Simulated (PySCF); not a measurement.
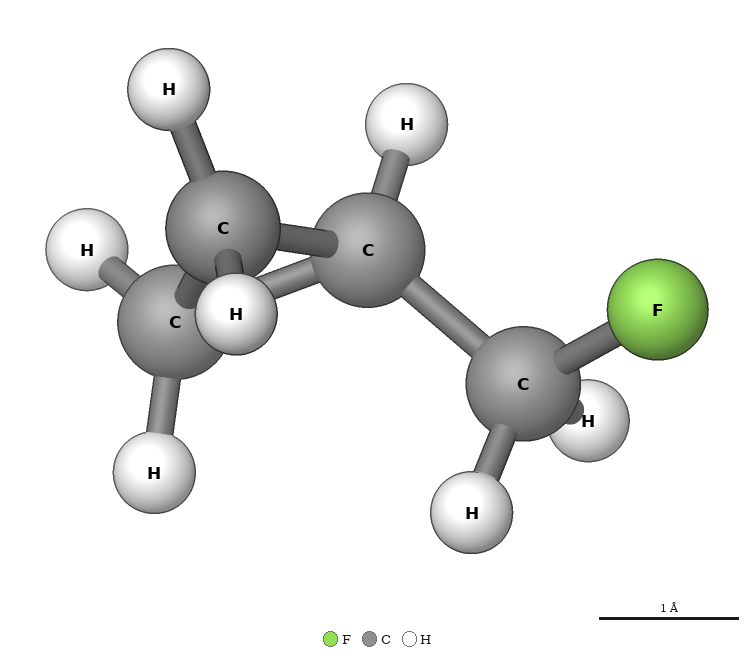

Rendered structure (ball-and-stick style).

Question: Give the formula.

Answer: C₄H₇F, 12 atoms: 4 carbon, 7 hydrogen and 1 fluorine.

Question: How many bonds of each kind are drawn?

Answer: 7 C–H, 4 C–C, 1 C–F.

Question: Describe its rings.

Answer: Independent rings (smallest set): 1 of 3 members.

Question: Name functional groups in it.

Answer: Among them: C–F bond.

Question: Write the SMILES.

Answer: FCC1CC1

More results for the same structure follow; atom numbers are the same in all pictures, views and colours differ. The geometry was computed by an optimisation with PBE0-D3(BJ)/def2-SVP. No frequency run is at hand to confirm it as a minimum.

**Shape**

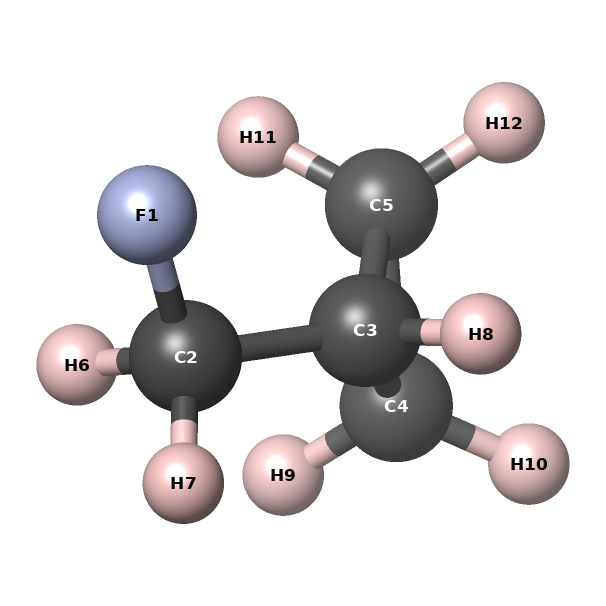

Atoms carry their numbers in the input. No frequency run is at hand to confirm it as a minimum.

Give the bond lengths.

```csv
bond,length (Å),order
F1–C2,1.374,single
C2–C3,1.494,single
C2–H6,1.105,single
C2–H7,1.104,single
C3–C4,1.501,single
C3–C5,1.500,single
C3–H8,1.095,single
C4–C5,1.498,single
C4–H9,1.095,single
C4–H10,1.093,single
C5–H11,1.094,single
C5–H12,1.092,single
```

**Polarisability**

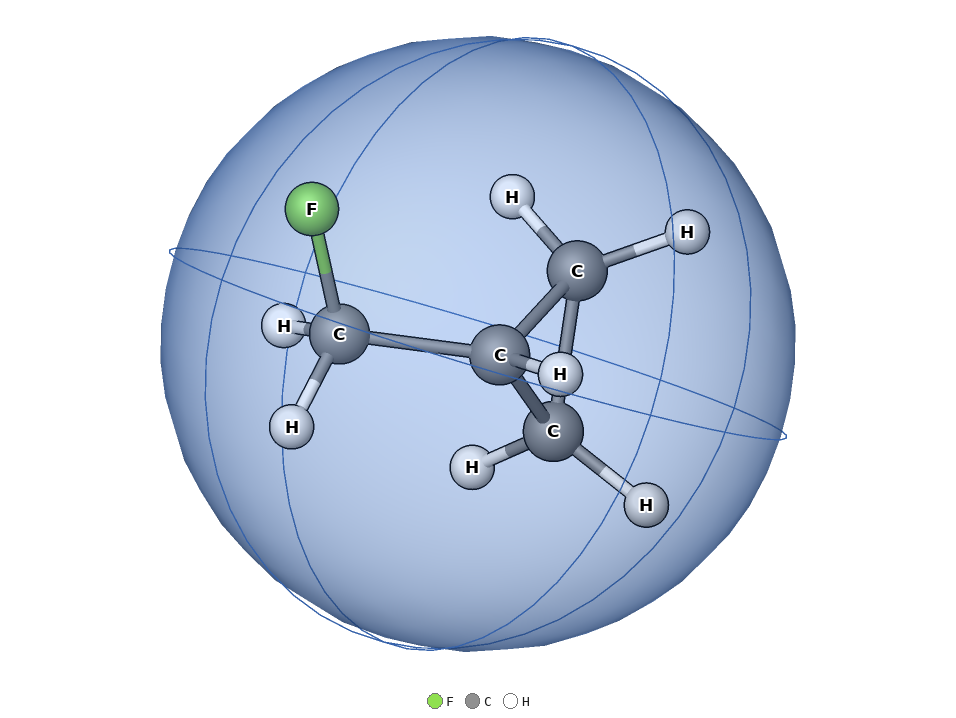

The ellipsoid shows the static dipole polarisability: its half-axes are proportional to the principal values. No frequency run is at hand to confirm it as a minimum. Level of theory: CAM-B3LYP/def2-SVPD (PySCF 2.14.0).

Question: Give the principal values, the mean and the anisotropy.

Answer: Principal values 43.8, 47.6, 52.4 bohr³; mean 47.9 bohr³ (7.11 Å³); anisotropy 7.5 bohr³, so the longest axis is 1.20 times the shortest.

**Spin–spin coupling**

No frequency run is at hand to confirm it as a minimum. Method: B3LYP/pcJ-1 indirect spin-spin coupling, non-relativistic, gas phase (PySCF 2.14.0). Isotopes: 13C, 19F, 1H.

Give the spin–spin coupling constants of these pairs, with the number of bonds between them: F1/C2, F1/H6, F1/H7, F1/C3, F1/C4, F1/H8, F1/C5.

| pair | bonds apart | J (Hz) |
| --- | --- | --- |
| F1, C2 | 1 | −238.5 |
| F1, H6 | 2 | 53.6 |
| F1, H7 | 2 | 57.8 |
| F1, C3 | 2 | 25.3 |
| F1, C4 | 3 | 9.2 |
| F1, H8 | 3 | 3.3 |
| F1, C5 | 3 | 2.7 |

Density functionals are unreliable for couplings to fluorine, so those rows may be far off.

**Ring current**

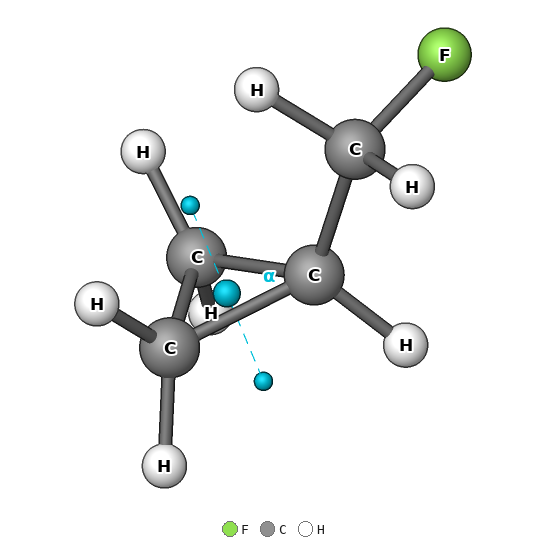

The small points mark where nucleus-independent chemical shifts (NICS) were computed: at the centre of each lettered ring and 1 Å above and below it. No frequency run is at hand to confirm it as a minimum. Level of theory: GIAO PBE0/pcSseg-2 NMR shielding, non-relativistic, gas phase (PySCF 2.14.0).

Give NICS(0), NICS(1) and the out-of-plane component NICS(1)zz for each ring (means of the two sides).

```tsv
ring	members	NICS(0)	NICS(1)	NICS(1)zz
α	C3	−44.0	−8.9	−23.9
```

Values in ppm.

**NMR shielding**

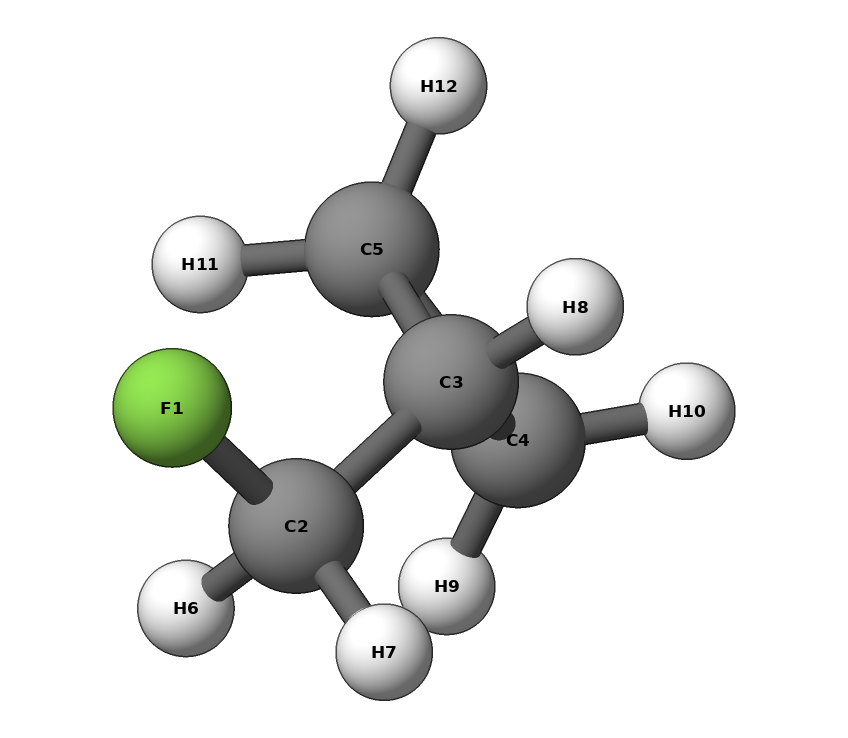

No frequency run is at hand to confirm it as a minimum. Properties computed with GIAO PBE0/pcSseg-2 NMR shielding, non-relativistic, gas phase (PySCF 2.14.0). Principal shieldings σ11 ≤ σ22 ≤ σ33, span Ω = σ33 − σ11, skew κ = 3(σiso − σ22)/Ω.

Give the shielding tensors of the F atoms.

| atom | σ11 | σ22 | σ33 | σiso | Ω | κ |
| --- | --- | --- | --- | --- | --- | --- |
| F1 | 376.7 | 392.2 | 452.7 | 407.2 | 76.0 | 0.59 |

Shieldings and span in ppm.

Wall time of the runs with 12 atoms in the input: B3LYP/pcJ-1 indirect spin-spin coupling, 19 s; PBE0/pcSseg-2 NMR shielding, 27 s; PBE0-D3(BJ)/def2-SVP geometry optimisation, 32 s; TDDFT CAM-B3LYP/def2-SVPD, 96 s. They ran on one thread of Arm Neoverse V1. The times give a sense of scale, and aren't a controlled comparison. The hosts were shared with other jobs.
